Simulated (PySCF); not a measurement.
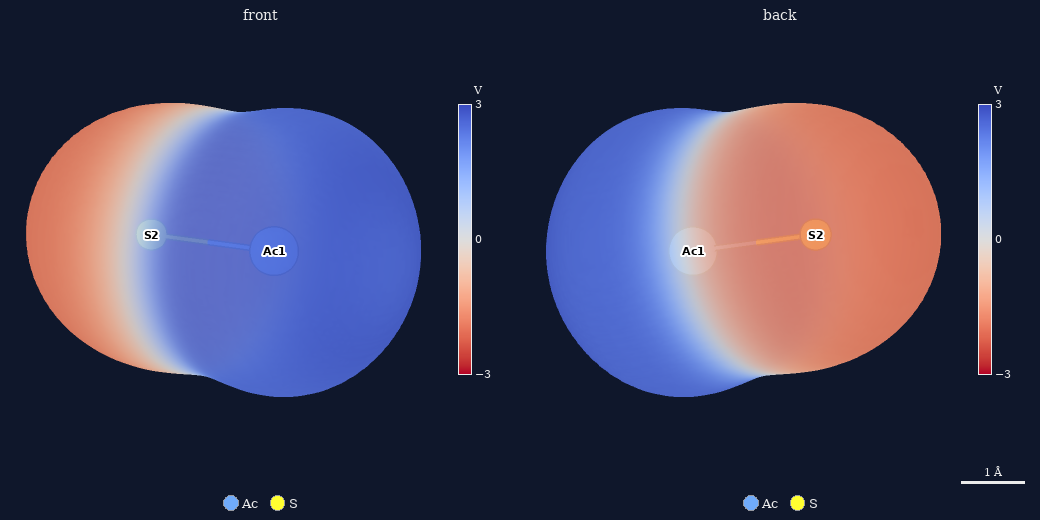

Figure. AcS (doublet). The molecular electrostatic potential painted on the density surface at 0.002 e/bohr³, seen from the front and from behind; the colour scale runs from red (negative) to blue (positive).

Method: PBE0/ANO-RCC-VDZP, spin-free X2C-1e, Gaussian nucleus, at a bond length of 2.493 Å in PySCF 2.14.0.

**Describe the electrostatic potential map.**

The most negative region (about −1.9 V) lies over S2, the most positive (about +2.7 V) over Ac1.
